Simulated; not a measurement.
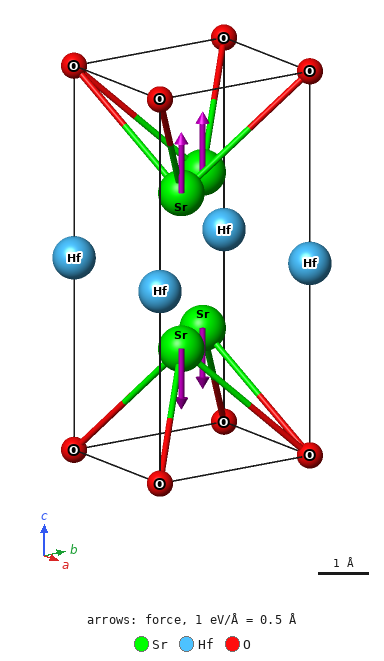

Starting geometry of crystalline Sr$_{4}$HfO (a generated structure, set up in P6/mmm) (coarse preliminary run) with the computed forces as purple arrows. Style: ball-and-stick. Shown: the cell of the calculation, slightly off an axis.

The calculation used DFT PBE, scalar-relativistic, plane waves, PAW.

Input
```yaml
crystal:
  lattice:
    - [4.83783535, 0.0, 0.0]
    - [-2.41891767, 4.18968831, 0.0]
    - [0.0, 0.0, 7.87649239]
  atoms:
    - { symbol: Sr, position: [0.33333333, 0.66666667, 0.29717092] }
    - { symbol: Sr, position: [0.66666667, 0.33333333, 0.29717092] }
    - { symbol: Sr, position: [0.66666667, 0.33333333, 0.70282908] }
    - { symbol: Sr, position: [0.33333333, 0.66666667, 0.70282908] }
    - { symbol: Hf, position: [0.0, 0.0, 0.5] }
    - { symbol: O, position: [0.0, 0.0, 0.0] }
basis:
  ecutwfc: 420
kpoints:
  mp_grid: { grid: [6, 6, 2] }
hamiltonian:
  xc: pbe
scf:
  occupations: { method: gaussian, width: 0.1 }
  lower_state_search: "off"
output:
  forces: true
  stress: true
  eigenvalues: true
relax:
  adjacent_minimum: "off"
  f_tol: 0.04
  max_steps: 70
  cell: { stress_tol: 0.4 }
```

Launched with:
```bash
dft run input.yaml --threads 1 --pin off --max-ram 2560MiB --backend cpu --events-out ev --progress --plain --runs-dir out
```

What follows when this structure is relaxed?

It isn't relaxed: the largest force vector, on Sr atoms, is 2.50 eV/Å. The atoms end up moving mostly along the starting forces (cosine between the two patterns 1.00). The largest moves relative to the cell, 0.29 Å, are those of Sr1, Sr2, Sr3 and Sr4. Sr4 goes along +c. Hf and O stay in place. The drawn cell changes as follows: a = b 4.838 → 5.853 Å (+21.0 %), c 7.876 → 6.847 Å (−13.1 %); the volume changes by +27.3 %. Near-neighbour distances that change, for instance: Sr1–Sr4 4.681 → 3.499 Å, Sr1–Sr2 2.793 → 3.379 Å, Sr1–Hf5 3.218 → 3.771 Å, Hf5–O6 3.938 → 3.423 Å. The space group stays P6/mmm (No. 191). After 7 accepted moves (9 points after the start) the energy has fallen by 4.522 eV per cell of the calculation. Largest force component: 2.5 eV/Å at the start, 0.015 eV/Å at the end. Pressure: 13.76 GPa at the start and −0.01 GPa at the end. At 2 points the geometry stayed and the basis and grid were re-selected for the new cell (energy shift of 0.187 eV per cell of the calculation at most each time).

Limits of the set-up: the k-point mesh may be coarse for a cell with partly filled bands.

The PBE cell relaxation behind this (6 atoms in its input) needed 97 s of wall time on one thread of Intel Xeon at 2.7 GHz, with a peak memory of 0.51 GiB. The host was shared, so the time is rough. The program was a development build.
